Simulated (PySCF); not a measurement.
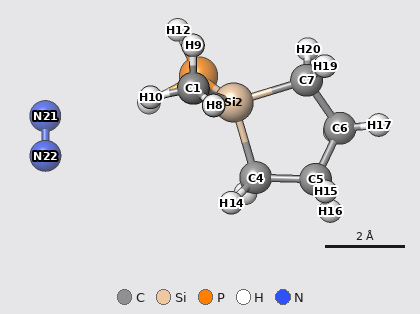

The input geometry (ball-and-stick view, seen at a tilt; atoms are numbered from 1 in the order of the input).

**Core-level calculation of C5H13N2PSi**

System: C5H13N2PSi.
Method: delta-SCF UKS SCAN, pcX-2 on the ionised atom, pcseg-1 elsewhere, spin-free X2C (PySCF 2.14.0).

The run did not end well.

Input
```
{"job": {"kind": "xps", "holes": 2}, "charge": 0, "multiplicity": 1, "parts": [{"atoms": "0-19", "charge": 0, "multiplicity": 1}, {"atoms": "20-21", "charge": 0, "multiplicity": 1}]}
C      2.214718     0.774614    -1.233673
Si     0.341939     0.499168    -0.693762
P     -1.092136     2.087332    -1.228218
C      0.073529     0.079893     1.246648
C     -0.339495    -1.399214     1.324763
C     -1.159343    -1.760927     0.096028
C     -0.477236    -1.183248    -1.190999
H      2.824049    -0.044272    -0.856671
H      2.387648     0.667318    -2.344192
H      2.619005     1.794164    -1.039047
H     -0.559198     3.254836    -0.593279
H     -0.538271     2.375185    -2.456158
H     -0.713490     0.728499     1.723046
H      0.998182     0.369913     1.801983
H      0.540497    -2.055530     1.547461
H     -0.968600    -1.497683     2.191886
H     -1.276799    -2.790475     0.020123
H     -2.063725    -1.207616     0.257106
H      0.147796    -1.979247    -1.615575
H     -1.265490    -0.895427    -1.908547
N      0.227124     5.797749    -0.313480
N      0.682421     5.631248     0.657903
```

The first line tells a small driver script what to run in PySCF; the rest is the geometry in Å.

Launched with:
```bash
OMP_NUM_THREADS=1 python <driver script> task.json out
```

The program's output
```
ground state, core basis on atom 2 (P), 241 functions
  cycle   1  E = -939.92612897  |g| = 6.46e-01
  cycle   2  E = -939.79708631  |g| = 9.17e-01
  cycle   3  E = -940.04139205  |g| = 1.05e-01
  cycle   4  E = -940.04419300  |g| = 4.67e-02
  cycle   5  E = -940.04465079  |g| = 2.29e-02
  cycle   6  E = -940.04473052  |g| = 1.29e-02
  cycle   7  E = -940.04476398  |g| = 2.98e-03
  cycle   8  E = -940.04476467  |g| = 6.54e-04
  cycle   9  E = -940.04476494  |g| = 2.06e-04
  E(ground) = -940.08663770 Eh
hole in P 2p of atom 2
  cycle   1  E = -934.63721747  |g| = 1.39e+00
[... 217 cycles left out ...]
  cycle  71  E = -924.89318047  |g| = 4.19e-02
  cycle  72  E = -924.89516439  |g| = 6.68e-03
  cycle  73  E = -924.89516814  |g| = 6.70e-03
  cycle  74  E = -924.89513735  |g| = 5.24e-03
  cycle  75  E = -924.89511532  |g| = 7.27e-03
  cycle  76  E = -924.89511724  |g| = 6.95e-03
  cycle  77  E = -924.87610689  |g| = 1.35e-01
  cycle  78  E = -924.87812792  |g| = 1.26e-01
  cycle  79  E = -924.87179520  |g| = 1.49e-01
  cycle  80  E = -924.89371978  |g| = 3.09e-02
  E(ion) = -924.96388886 Eh   <S^2> = 0.9665   hole on atom = 1.000   binding energy = 409.687 eV
```

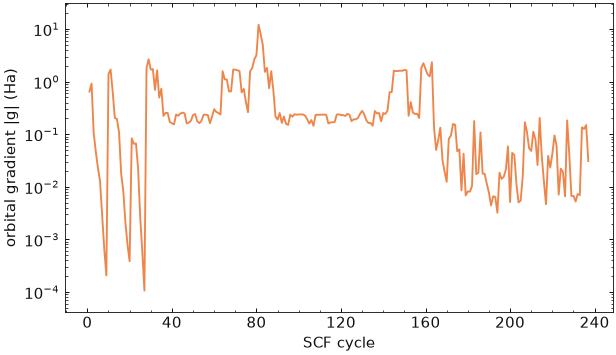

Convergence of the self-consistent field: orbital gradient |g| against the SCF cycle. All cycles printed in the log are drawn one after another.

What the run reported

- outcome: not converged
- hardware: 1 CPU thread, shared host
- wall time: 3.6 min
- peak memory: 0.47 GiB

Diagnosis

The run did not converge. At least one of its steps failed, so the values that rest on that step are not results. The core-hole state is spin-contaminated. Checks after the run noted: N1s on atom 20: valence filled by overlap, may be an excited ion; N1s on atom 20: not converged or hole moved.

Hardware: one thread of Arm Neoverse V2. The machine was shared with other jobs.
